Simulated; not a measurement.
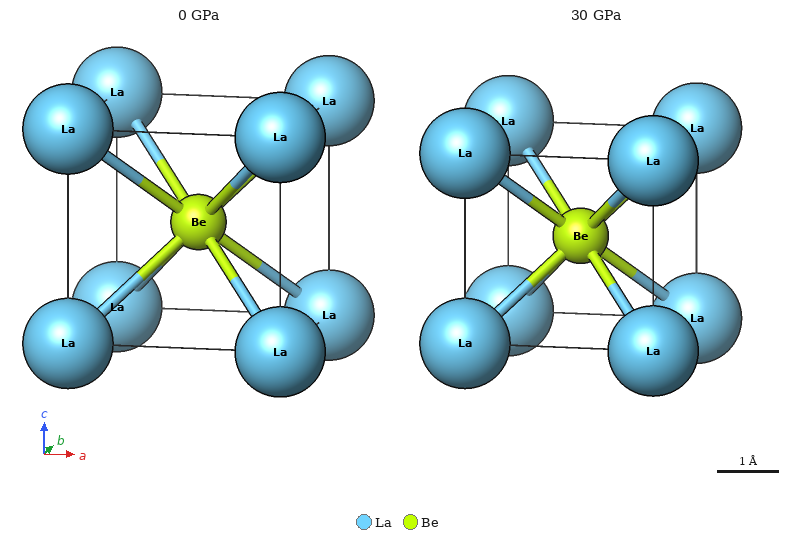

Crystalline LaBe (a generated structure, set up in Pm-3m), relaxed (cell and atoms) at several target pressures. The picture shows the first and the last member. The picture is a ball-and-stick view of the cell of the calculation, seen slightly off an axis.

Computed with an electronic-structure code: PBE, built-in PAW. Set-up: plane-wave cutoff 420 eV; k-point mesh 7 × 7 × 7; occupations fermi-dirac; smearing width 0.05 eV; no spin polarisation; cell and atoms relaxed; force threshold 0.01 eV/Å.

| pressure (GPa) | volume (Å³/atom) | a (Å) |
| --- | --- | --- |
| 0 | 23.392 | 3.603 |
| 2 | 22.483 | 3.556 |
| 5 | ? | ? |
| 10 | 19.858 | 3.412 |
| 20 | 17.740 | 3.286 |
| 30 | 16.319 | 3.196 |

One row is withheld. What does the calculation give there?

Answer. Murnaghan's form V = V₀(1 + B′P/B₀)^(−1/B′), with V₀ = 23.392 Å³ from the row at zero pressure, fits the other rows with B₀ = 47.8 GPa and B′ = 2.84 (largest miss 0.015 Å³). At 5 GPa it gives 23.392 × (1 + 2.84 × 5/47.8)^(−1/2.84) = 21.345 Å³ per atom. The calculation gives 21.354 Å³/atom (a = 3.495 Å). The estimate is 0.009 Å³/atom too low. From the first member to the last: La–La 3.603 → 3.196 Å, Be–La 3.121 → 2.768 Å.

The whole series:

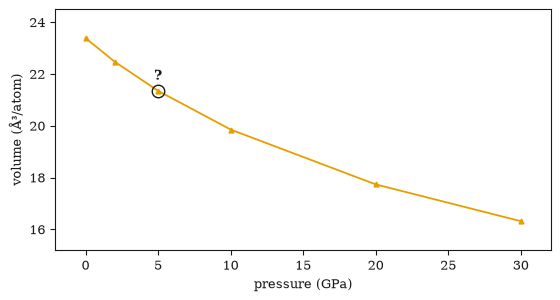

Each member starts from this one structure; whether another phase lies lower wasn't checked.

Timing: 6 timed runs behind this (PBE cell relaxation; inputs of 2 atoms) needed 2 to 3.2 s of wall time each (median 2.4 s), on 2 threads of Arm Neoverse V2. Launch command: `dft run input.yaml --threads 2 --pin off --max-ram 5632MiB --backend cpu --events-out ev --progress --plain --runs-dir out`. The hosts were shared with other jobs. The program was a development build.
